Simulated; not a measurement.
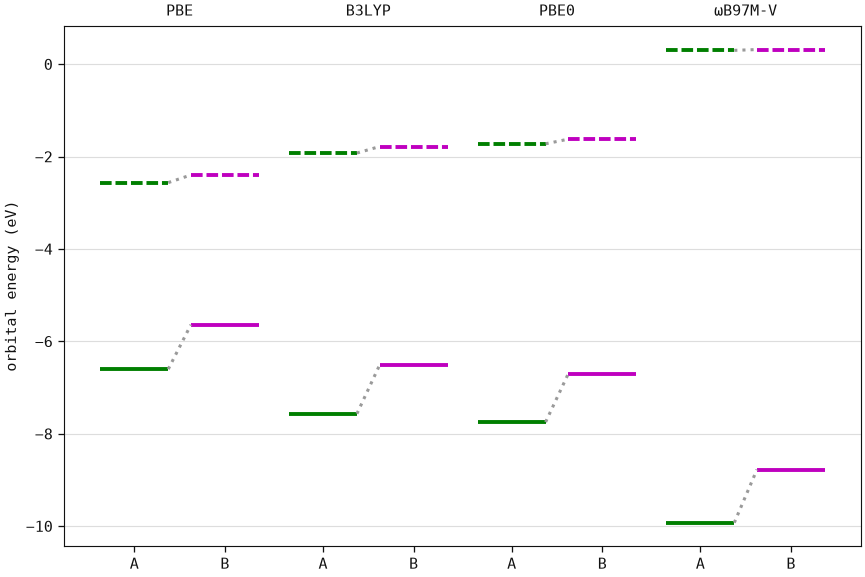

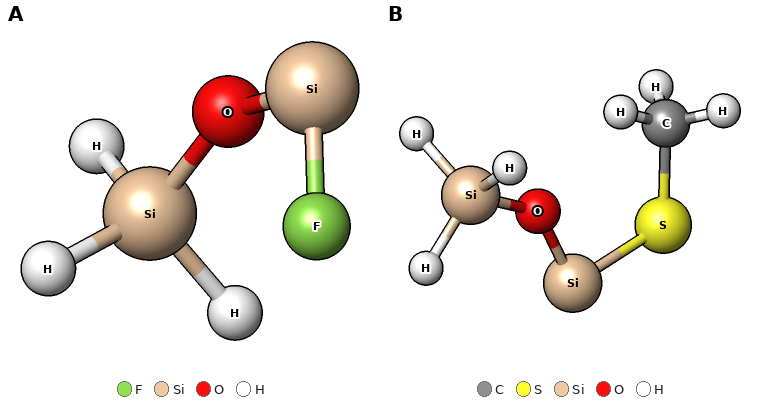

One change: A, Si₂H₃OF (SMILES F[Si]O[SiH3]), becomes B, CH₆OSSi₂ (SMILES CS[Si]O[SiH3]). F on Si is replaced by CH₃S (bound through S). HOMO (solid) and LUMO (dashed) computed in def2-TZVPP at PBE0-D4/def2-TZVP geometries, both minima by their frequencies, gas phase. Empty levels above zero depend strongly on the basis.

Question: What does the change do to HOMO and LUMO?

Answer: PBE: the HOMO rises by 0.96 eV, the LUMO rises by 0.17 eV, and the separation goes from 4.04 to 3.24 eV. B3LYP: the HOMO rises by 1.05 eV, the LUMO rises by 0.14 eV, and the separation goes from 5.64 to 4.73 eV. PBE0: the HOMO rises by 1.05 eV, the LUMO rises by 0.10 eV, and the separation goes from 6.02 to 5.08 eV. ωB97M-V: the HOMO rises by 1.15 eV, the LUMO rises by 0.02 eV, and the separation goes from 10.22 to 9.09 eV.

Question: Do the functionals agree on the effect?

Answer: They agree on the direction for both levels; the HOMO shift lies between 0.96 and 1.15 eV and the LUMO shift between 0.02 and 0.17 eV, while the separations themselves differ by up to 6.2 eV between functionals.

Caveats: one conformer of each flexible molecule.
